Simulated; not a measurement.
# NiSb: single-point calculation

System: NiSb (Pm-3m, 2 atoms in the cell).
Method: DFT PBE, scalar-relativistic, plane waves, PAW, spin-polarised.

The structure was made by swapping elements on the sites of another compound; it need not be a known phase. It belongs to a series of runs on one base structure; here: caesium chloride type (Pm-3m, No. 221).

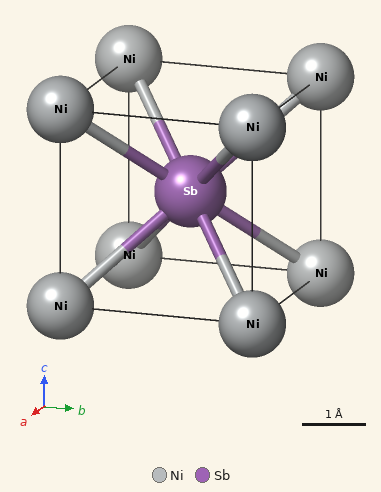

The structure as given in the input (ball-and-stick view of the cell of the calculation, seen slightly off an axis). Near neighbours in the crystal (not all of them lie inside the picture): Ni has 8 Sb at 2.83 Å; Sb has 8 Ni at 2.83 Å.

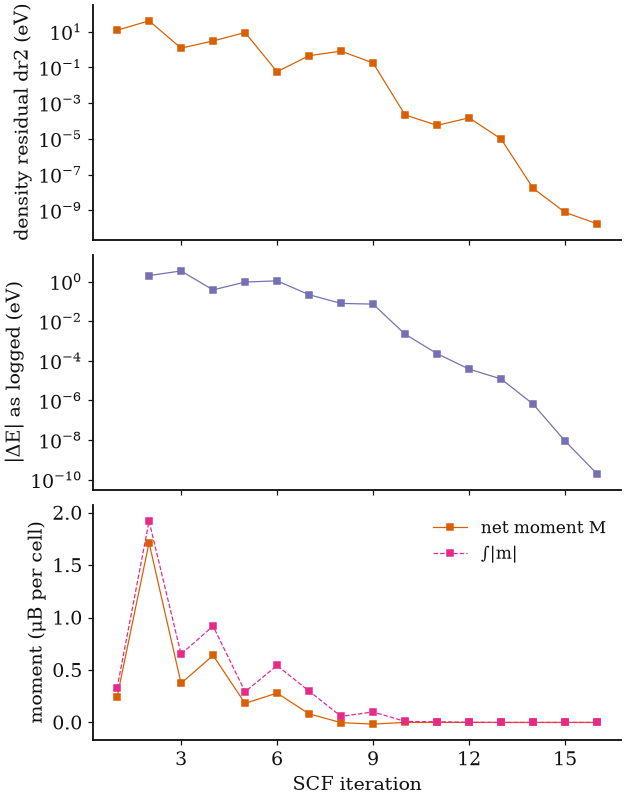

Convergence of the self-consistent field: density residual dr2, size of the energy change and magnetic moment against the SCF iteration. The residual falls unevenly and jumps up by a factor of two or more 5 times on the way down. The net moment goes from 0.2 to 0.0 μB per cell, with excursions between 0.0 and 1.7 on the way, and ∫|m| falls to zero.

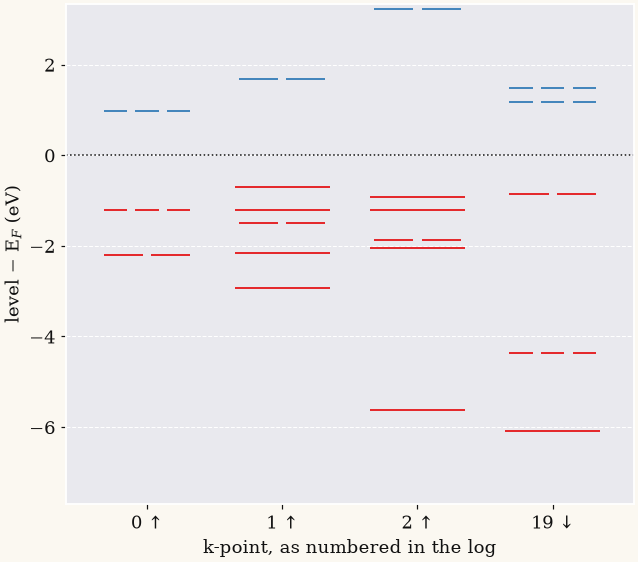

Kohn–Sham levels near the Fermi level (dotted) at the few k-points that the log prints; levels within 0.02 eV of each other stand side by side. The system is metallic on the full mesh.

The input and output of the run follow.

### Input
```yaml
crystal:
  lattice:
    - [3.2725163405, 0.0, 0.0]
    - [0.0, 3.2725163405, 0.0]
    - [0.0, 0.0, 3.2725163405]
  atoms:
    - { symbol: Ni, position: [0.0, 0.0, 0.0], spin: 2.0 }
    - { symbol: Sb, position: [0.5, 0.5, 0.5] }
basis:
  ecutwfc: 420
kpoints:
  mp_grid: { grid: [6, 6, 6] }
hamiltonian:
  xc: pbe
scf:
  occupations: { method: gaussian, width: 0.1 }
  lower_state_search: "off"
output:
  forces: true
  stress: true
  eigenvalues: true
  populations: true
magnetization:
  spin_polarized: true
```

Launched with:
```bash
dft run input.yaml --threads 1 --pin off --max-ram 2560MiB --backend cpu --events-out ev --progress --plain --runs-dir out
```

### The program's output
```
Engine: dft, x86_64-unknown-linux-gnu
Pseudopotentials: kind: paw
Pseudopotential: Ni, paw, valence charge 18, recommended cutoff 420 eV (normal), Ni.paw
Pseudopotential: Sb, paw, valence charge 15, recommended cutoff 420 eV (normal), Sb.paw
Functional definition: PBE
  parameter kappa = 0.804
  parameter beta = 0.06672455060314922
  exchange = pbe_x(kappa = kappa, mu = beta*pi^2/3)
  correlation = pbe_c(beta = beta)
Crystal: 2 atoms, lattice volume = 35.047 Å³
Basis set: ecut = 420 eV, 691 PW (Γ), exchange–correlation on 48×48×48 points (8 copies of the dense FFT grid, shifted against one another)
Bands: 22, of which v1, the nominal top of the filled ones, is band 17 counted from 1 (16 counted from 0)
Symmetry: 48 space group operations
Space group: Pm-3m (ITA 221), of the structure as read, at distance tolerance 3.3e-5 Å
Magnetic group: BNS 221.92 (UNI 1594), of the structure as read, at distance tolerance 3.3e-5 Å
k-points: 20 of 216
Non-local potential: Ni, projectors of the file, l = 0: 3, l = 1: 2, l = 2: 3, l = 3: 1
Non-local potential: Sb, projectors of the file, l = 0: 2, l = 1: 2, l = 2: 2, l = 3: 2
PAW form: soft (Blöchl's): semilocal exchange-correlation on the pseudo side does not see the compensation charge
PAW one-centre angular grid: Ni, 590 points (default); XC on 64 Gauss nodes
PAW one-centre angular grid: Sb, 590 points (default); XC on 64 Gauss nodes
Initial density: superposition of atomic densities (chi_scale 0.1, normalization cell)
Starting moments: Σ|m| = 2 μB on 1 of 2 sites
Initial wavefunctions: pseudopotential atomic-orbital guess
Functional: x = pbe(κ = 0.804, μ = 0.2195149727645171), c = pbe(β = 0.06672455060314922)
SCF iter   1: F=—  HF=-12324.944363 eV  |F-HF|=—  |Δ(HF+E_count)|=         —  Δρ=2.32e-1 (↑4.00e-2 ↓2.32e-1)  dr2=1.19e1  dr2_m=5.66e0  M=0.241 μB ∫|m|=0.326 μB  β_m=0.30  ethr=3.10e-3  ⟨swp⟩=5.5  Hψ=3599  notcnv=0
preconditioner: auto → none  [insulator: Δε(μ)=0.231 eV  Ē_g=19.598 eV  σ=0.100 eV  W_gap=0.59  n_scr=6 (ndim 8)  ℏωp=31.4 eV  f_vac=0.000  D(μ)=0.33/eV (n_scr^D=0)  ε∞_Penn≈3.6]
SCF iter   2: F=—  HF=-12326.951920 eV  |F-HF|=—  |Δ(HF+E_count)|=    2.01e0  Δρ=2.08e-1 (↑2.08e-1 ↓1.83e-1)  dr2=4.04e1  dr2_m=8.45e-2  M=1.714 μB ∫|m|=1.920 μB  β_m=0.30  ethr=3.10e-3  ⟨swp⟩=3.7  Hψ=2303  notcnv=0  defer=44
SCF iter   3: F=—  HF=-12323.512185 eV  |F-HF|=—  |Δ(HF+E_count)|=    3.44e0  Δρ=1.42e-1 (↑8.41e-2 ↓1.42e-1)  dr2=1.19e0  dr2_m=4.08e0  M=0.373 μB ∫|m|=0.651 μB  β_m=0.30  ethr=3.10e-3  ⟨swp⟩=3.3  Hψ=2223  notcnv=0  defer=27
Mixer restart at iter 3: flushing history
spin-set hold released at iteration 3 (the charge has settled, or the pull on large starting moments outlasts its swing): the magnetisation degrees of freedom join the quasi-Newton model from the next iteration; the mixer history was flushed
SCF iter   4: F=—  HF=-12323.891608 eV  |F-HF|=—  |Δ(HF+E_count)|=   3.79e-1  Δρ=1.12e-1 (↑1.12e-1 ↓1.38e-2)  dr2=3.00e0  dr2_m=1.08e0  M=0.639 μB ∫|m|=0.919 μB  β_m=0.33  ethr=3.10e-3  ⟨swp⟩=2.5  Hψ=1550  notcnv=0  defer=42
SCF iter   5: F=—  HF=-12324.837030 eV  |F-HF|=—  |Δ(HF+E_count)|=   9.45e-1  Δρ=1.79e-1 (↑1.73e-2 ↓1.79e-1)  dr2=8.92e0  dr2_m=2.44e0  M=0.182 μB ∫|m|=0.293 μB  β_m=0.09  ethr=3.10e-3  ⟨swp⟩=3.1  Hψ=2146  notcnv=0  defer=40  recentre
SCF iter   6: F=—  HF=-12323.749785 eV  |F-HF|=—  |Δ(HF+E_count)|=    1.09e0  Δρ=6.88e-2 (↑5.75e-2 ↓6.88e-2)  dr2=5.72e-2  dr2_m=1.28e0  M=0.280 μB ∫|m|=0.543 μB  β_m=0.10  ethr=3.10e-3  ⟨swp⟩=2.8  Hψ=1670  notcnv=0  defer=41
SCF iter   7: F=—  HF=-12323.968039 eV  |F-HF|=—  |Δ(HF+E_count)|=   2.18e-1  Δρ=5.72e-2 (↑1.33e-2 ↓5.72e-2)  dr2=4.51e-1  dr2_m=3.90e-1  M=0.082 μB ∫|m|=0.299 μB  β_m=0.22  ethr=1.73e-4  ⟨swp⟩=2.1  Hψ=1845  notcnv=0  defer=44
SCF iter   8: F=—  HF=-12324.046897 eV  |F-HF|=—  |Δ(HF+E_count)|=   7.89e-2  Δρ=2.85e-2 (↑2.31e-2 ↓2.85e-2)  dr2=8.08e-1  dr2_m=7.82e-3  M=-0.002 μB ∫|m|=0.058 μB  β_m=0.41  ethr=1.73e-4  ⟨swp⟩=2.6  Hψ=1786  notcnv=0  defer=44
SCF iter   9: F=—  HF=-12323.973905 eV  |F-HF|=—  |Δ(HF+E_count)|=   7.30e-2  Δρ=2.90e-2 (↑7.03e-3 ↓2.90e-2)  dr2=1.76e-1  dr2_m=9.62e-2  M=-0.016 μB ∫|m|=0.100 μB  β_m=0.57  ethr=1.73e-4  ⟨swp⟩=2.0  Hψ=1353  notcnv=0  defer=39
SCF iter  10: F=—  HF=-12323.976112 eV  |F-HF|=—  |Δ(HF+E_count)|=   2.21e-3  Δρ=1.05e-3 (↑5.86e-4 ↓1.05e-3)  dr2=2.18e-4  dr2_m=1.23e-4  M=0.000 μB ∫|m|=0.010 μB  β_m=0.78  ethr=1.73e-4  ⟨swp⟩=2.0  Hψ=1120  notcnv=0  defer=39
SCF iter  11: F=—  HF=-12323.976343 eV  |F-HF|=—  |Δ(HF+E_count)|=   2.31e-4  Δρ=4.86e-4 (↑4.86e-4 ↓2.49e-4)  dr2=5.70e-5  dr2_m=3.60e-5  M=0.000 μB ∫|m|=0.006 μB  β_m=0.79  ethr=6.62e-7  ⟨swp⟩=2.1  Hψ=1410  notcnv=0  defer=41
SCF iter  12: F=—  HF=-12323.976381 eV  |F-HF|=—  |Δ(HF+E_count)|=   3.82e-5  Δρ=4.82e-4 (↑4.82e-4 ↓2.13e-4)  dr2=1.50e-4  dr2_m=6.29e-6  M=0.000 μB ∫|m|=0.002 μB  β_m=0.79  ethr=1.73e-7  ⟨swp⟩=2.8  Hψ=1353  notcnv=0  defer=41
SCF iter  13: F=—  HF=-12323.976369 eV  |F-HF|=—  |Δ(HF+E_count)|=   1.22e-5  Δρ=1.26e-4 (↑6.06e-5 ↓1.26e-4)  dr2=9.89e-6  dr2_m=5.11e-7  M=-0.000 μB ∫|m|=0.000 μB  β_m=0.83  ethr=1.73e-7  ⟨swp⟩=1.5  Hψ=922  notcnv=0  defer=41
iter 14 did not close the SCF: its close was put off for a magnetic moment that had not settled (scf_convergence_deferred on its scf_iter line)
SCF iter  14: F=-12323.976368 eV  HF=-12323.976368 eV  |F-HF|=6.98e-9  |Δ(HF+E_count)|=   6.58e-7  Δρ=5.39e-6 (↑5.39e-6 ↓4.30e-6)  dr2=1.73e-8  dr2_m=3.07e-9  M=-0.000 μB ∫|m|=0.000 μB  β_m=0.92  ethr=3.03e-10  ⟨swp⟩=7.9  Hψ=4214  notcnv=0
iter 15 did not close the SCF: its close was put off for a magnetic moment that had not settled (scf_convergence_deferred on its scf_iter line)
SCF iter  15: F=-12323.976368 eV  HF=-12323.976368 eV  |F-HF|=5.09e-10  |Δ(HF+E_count)|=   9.01e-9  Δρ=1.51e-6 (↑4.75e-7 ↓1.51e-6)  dr2=7.69e-10  dr2_m=1.61e-10  M=0.000 μB ∫|m|=0.000 μB  β_m=0.96  ethr=5.25e-11  ⟨swp⟩=2.0  Hψ=2384  notcnv=0
SCF iter  16: F=-12323.976368 eV  HF=-12323.976368 eV  |F-HF|=1.89e-10  |Δ(HF+E_count)|=  1.96e-10  Δρ=5.54e-7 (↑5.54e-7 ↓4.01e-7)  dr2=1.77e-10  dr2_m=3.66e-12  M=-0.000 μB ∫|m|=0.000 μB  ethr=2.33e-12  ⟨swp⟩=1.1  Hψ=2203  notcnv=0
WARN: the starting moments were not kept: the SCF closed with an absolute magnetisation of 2.4e-6 μB, where they sum to 2 μB in size (1 site). That is at most 0.1 of that sum. Measured as dr2_m measures the in/out step, that magnetisation stands 2.4e-12 eV from none, at or under the dr2_threshold of 1.0e-7 eV: it is no larger than a step whose dr2_m would equal this threshold. The system may hold no moment; this SCF shows only that its start led to no more than that. To try another start: raise the starting moments (crystal.atoms[].spin, magnetization.per_species, magnetization.initial_magnetization, or on a non-collinear deck that types none of these the spinor_matrix: blocks that start its atoms; where the total moment is fixed, keep their sum and leave initial_magnetization as it is; typed ones take the place of any that the run laid by itself, positive ones on a crystal's lanthanoids without a Hubbard term where scf.initial_density.shell_occupations: [] is typed) or, if the notice of its spin-set hold's release reads "site moments contracting" or "site moments show no strong build", lengthen the hold (scf.mixing.spin_hold: { on: { confirm: 4 } }). Each may lead to a state that holds a moment. A second SCF, from the converged charge density, with the starting moments and any scf.initial_density.shell_occupations laid on it anew, would have followed, and was not run: the deck does not ask for one (magnetization.retry_lost_moments is false, the default). To let it run, set magnetization.retry_lost_moments: true and run the deck again, where that key's refused combinations let it; where memory then withholds it, that run's warning says so.
SCF 1 converged in 16 iterations: F = -12323.976368 eV  dr2 = 1.77e-10
  greatest PAW one-centre occupation: 1.001 electrons in one spin orbital (limit 2), on the Ni atom at site 0 (counted from 0), in its partial waves of l = 1
SCF converged after 16 iterations
Magnetization: -0.0000 μB (16.5000 up, 16.5000 down)
Absolute magnetization: 0.0000 μB (∫|ρ↑−ρ↓|, with the PAW one-centre terms)
Spin contamination: 0.0000 ħ² per cell (⟨S²⟩ above its minimum at these occupations)
Per-site moments (μB) at R_I (Å): [(1.7207788341889015e-7, 1.1690589426337332), (2.8173363382350774e-7, 1.1690589426337332)]
Free energy (F): -12323.976368 eV
Harris-Foulkes:  -12323.976368 eV  (|F-HF|=1.89e-10)
Internal energy: -12323.974939 eV  (E = F + TS)
E sigma→0 (E₀):  -12323.975654 eV
Entropy (-TS):   -0.001429 eV (-0.714 meV/atom)
Fermi energy:    14.949426 eV
--- Per-component energies (eV) ---
  E_band       = -431.391215
  E_kinetic    = 492.651186
  E_local      = -5325.130026  (includes V_loc(G=0)·N_el)
  E_nonlocal   = 1007.965400
  E_hartree    = 2317.360378
  E_xc         = -222.777250
  E_vxc        = -204.970001  (∫ρ·V_xc dr)
  E_paw        = -6214.282874  (= ΣΔE_a)
  E_vpaw       = -1036.630254  (= ΣTr[D̂ρ^β])
  E_aug_tail   = 0.000533  (compensation charges beyond the density's cutoff)
  E_ewald      = -4379.762287
  E_smearing   = -0.001429  (= −TS)
  E_closure    = 0.000000  (closes the sum)
  Σ components = -12323.976368   (vs F -12323.976368, Δ=0.00e0)
--- Forces (eV/Å), atoms counted from 1 ---
  atom   1  Ni    -0.00000000     0.00000000     0.00000000
  atom   2  Sb    -0.00000000    -0.00000000    -0.00000000
  max |Σ_I F_I| component: 9.66e-30 eV/Å
--- Stress (GPa, compression-positive) ---
       -0.683483       0.000000       0.000000
        0.000000      -0.683483       0.000000
        0.000000       0.000000      -0.683483
  P = ⅓ Tr σ = -0.6835 GPa (-6.835 kbar)
--- Band table (eV; the first three rows and the last of 40) ---
  k-point 0 ↑: bands = ["-87.7897", "-48.2182", "-48.2182", "-48.2182", "-14.3131", "-14.3131", "-14.2077", "-14.2077", "-14.2077", "1.9967", "12.7432", "12.7432", "13.7361", "13.7361", "13.7361", "15.9290", "15.9290", "15.9290", "19.3648", "21.6753", "21.6753", "30.5735"]
  k-point 1 ↑: bands = ["-87.7896", "-48.2192", "-48.2181", "-48.2181", "-14.3120", "-14.2893", "-14.2145", "-14.2145", "-14.2070", "2.3705", "12.0100", "12.7942", "13.4516", "13.4516", "13.7380", "14.2548", "16.6281", "16.6281", "20.2755", "21.8006", "24.2018", "27.8836"]
  k-point 2 ↑: bands = ["-87.7895", "-48.2214", "-48.2180", "-48.2180", "-14.3097", "-14.2414", "-14.2281", "-14.2281", "-14.2055", "3.4118", "9.3189", "12.8995", "13.0776", "13.0776", "13.7419", "14.0320", "18.1776", "18.1776", "21.0898", "22.1527", "24.6238", "24.6238"]
  k-point 19 ↓: bands = ["-87.7892", "-48.2217", "-48.2217", "-48.2217", "-14.2653", "-14.2653", "-14.2653", "-14.1619", "-14.1619", "8.8725", "10.5816", "10.5816", "10.5816", "14.1045", "14.1045", "16.1291", "16.1291", "16.1291", "16.4430", "16.4430", "16.4430", "18.3398"]
--- Löwdin populations: 2 sites ---
  site symbol       q [e]    m [muB]
     0     Ni     17.6324     0.0000
     1     Sb     15.1102     0.0000
  spilling = 0.007799 (of n_electrons = 33.000000)
```

### Results in brief

| quantity | value |
| --- | --- |
| outcome | converged |
| space group (tolerance 0.01 Å) | Pm-3m (221) |
| electrons treated | 33 |
| free energy | −12323.9764 eV |
| Fermi energy | 14.949 eV |
| gap on the k-point mesh | none (metallic) |
| net moment of the cell | 0.00 μB |
| integrated absolute moment | 0.00 μB |
| pressure | −0.68 GPa |
| largest force (length of the vector) | under 0.001 eV/Å |
| hardware | 1 thread of Intel Xeon @ 2.90GHz (Ice Lake), 192 GiB of memory available, shared host |
| wall time | 3.5 s |
| peak memory | 0.36 GiB |

### Notes

Warnings of the run: some starting moments were not kept.
